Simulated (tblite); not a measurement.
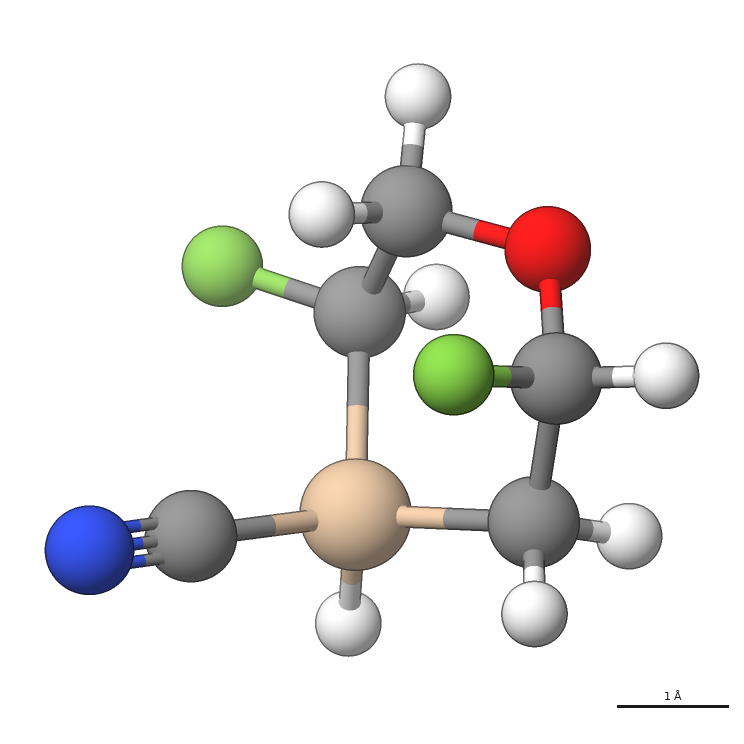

The picture shows a molecular structure as a ball-and-stick model. Double and triple bonds are drawn as two and three sticks. Colours: nitrogen blue, carbon grey, silicon light orange, fluorine green, oxygen red, hydrogen white.

Computed geometry: GFN2-xTB optimisation. A GFN2-xTB frequency run at this geometry shows a minimum.

### Which formula does it have?

C5H7F2NOSi, 17 atoms: 5 carbon, 7 hydrogen, 2 fluorine, 1 nitrogen, 1 oxygen and 1 silicon.

### What is the point group of this geometry?

C1.

### Name functional groups in it.

Among them: ether, nitrile, C–F bond, Si–H bond.

### Count the bonded pairs by element.

6 C–H, 3 C–Si, 2 C–C, 2 C–F, 2 C–O, 1 C–N, 1 Si–H.

Cost: the GFN2-xTB harmonic vibrations run behind this (17 atoms in its input) took 1.2 s of wall time on one thread of Arm Neoverse N1, with a peak memory of 0.18 GiB. The host was shared with other jobs, which can slow a run.
